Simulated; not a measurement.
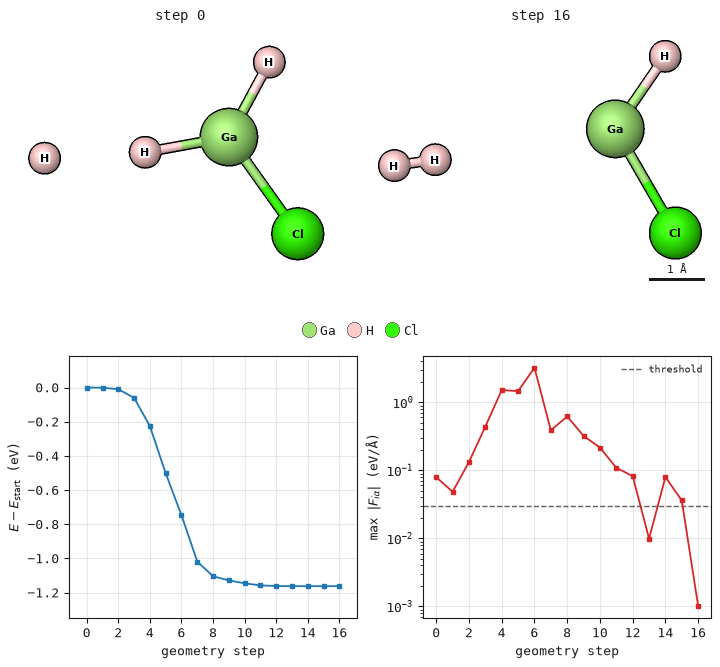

First and last geometry of a relaxation of GaH₃Cl (multiplicity 2), with the history of the run. Style: ball-and-stick. Shown at a tilt.

The run was meant to prepare an end point of a later path (reaction) calculation, from a guessed geometry; whether the relaxed structure still is that end point isn't judged here.

Method: UKS B3LYP-D4/def2-SVP.

Input
```yaml
crystal:
  periodic: [false, false, false]
  atoms:
    - { symbol: Ga, position_ang: [-0.034797, 0.0, -0.066496] }
    - { symbol: H, position_ang: [0.083222, 0.0, 1.49993] }
    - { symbol: Cl, position_ang: [1.850508, 0.0, -1.137272] }
    - { symbol: H, position_ang: [-1.320058, 0.0, -0.958263] }
    - { symbol: H, position_ang: [0.001325, 0.0, 3.3571] }
magnetization:
  spin_polarized: true
  initial_magnetization: 1
basis:
  gaussian: { orbitals: def2-SVP }
hamiltonian:
  xc: b3lyp
  dispersion: d4
relax:
  f_tol: 0.03
  max_steps: 50
output:
  orbitals: {}
```

Launched with:
```bash
dft run input.yaml --threads 1 --pin off --max-ram 2048MiB --backend cpu --events-out ev --progress --plain --runs-dir out
```

Question: Read the history and describe the run.

Answer: It converged. The atom that moves furthest after the best rigid fit is H2 (1.30 Å). Largest moves by element: H 1.30 Å, Ga 0.51 Å, Cl 0.33 Å. Near-neighbour distances that change, for instance: Ga1–H2 1.571 → 3.372 Å, H2–H5 1.859 → 0.762 Å, Ga1–H4 1.564 → 1.620 Å, Ga1–Cl3 2.168 → 2.195 Å. New bonds form, among them: H2–H5 (1.86 → 0.76 Å). Bonds break, among them: Ga1–H2 (1.57 → 3.37 Å). After 16 geometry steps the energy has fallen by 1.162 eV. Largest force component: 0.079 eV/Å at the start, 0.001 eV/Å at the end. The forces were under the threshold at step 13 (counted from 0), but the run went on from there.

Time and hardware: the B3LYP-D4/def2-SVP relaxation behind this (5 atoms in its input) needed 26 s (wall time) on one thread of Intel Xeon 6975P-C (Granite Rapids), with a peak memory of 0.18 GiB. The host was shared with other jobs. The program was a development build.
